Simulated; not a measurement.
```sh
dft run in.yaml --threads 2 --pin off --events-out ev --progress --plain --max-ram 4352MiB
```

```yaml
crystal:
  periodic: [false, false, false]
  atoms:
    - {symbol: F, position_ang: [-1.933639, 1.400747, -1.130123]}
    - {symbol: Al, position_ang: [0.135512, -1.916764, -0.383752]}
    - {symbol: Al, position_ang: [-1.940312, 0.294713, 0.111188]}
    - {symbol: Cl, position_ang: [1.152830, -2.145105, 1.490578]}
    - {symbol: H, position_ang: [1.336259, 1.040674, 0.251870]}
    - {symbol: H, position_ang: [1.020534, 1.403386, -0.321775]}
basis:
  gaussian: {orbitals: def2-TZVPP}
hamiltonian: {xc: {name: wB97M-V}}
```

Describe the molecule in this file.

Formula Al2ClFH2. Judged by distances it falls into 3 fragments: AlF, AlCl, H2. The point group is C1.

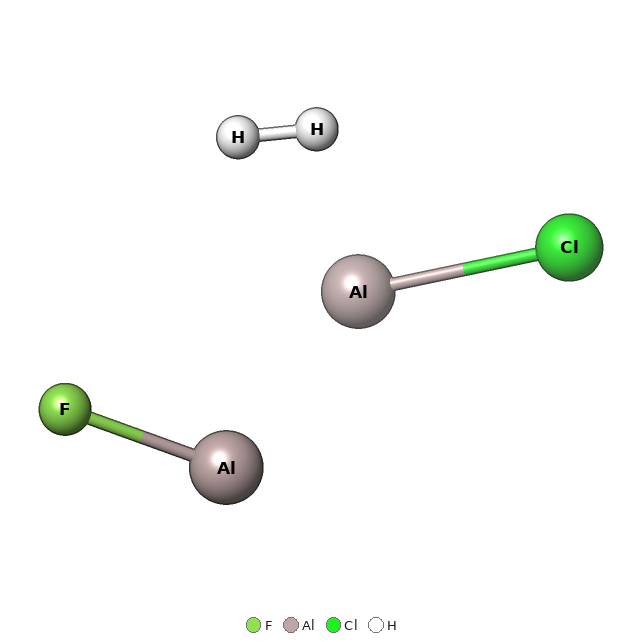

The wB97M-V/def2-TZVPP run behind this (6 atoms in its input) took 7.5 s of wall time on 2 threads of Arm Neoverse V2. The host was shared with other jobs. The program was a development build.
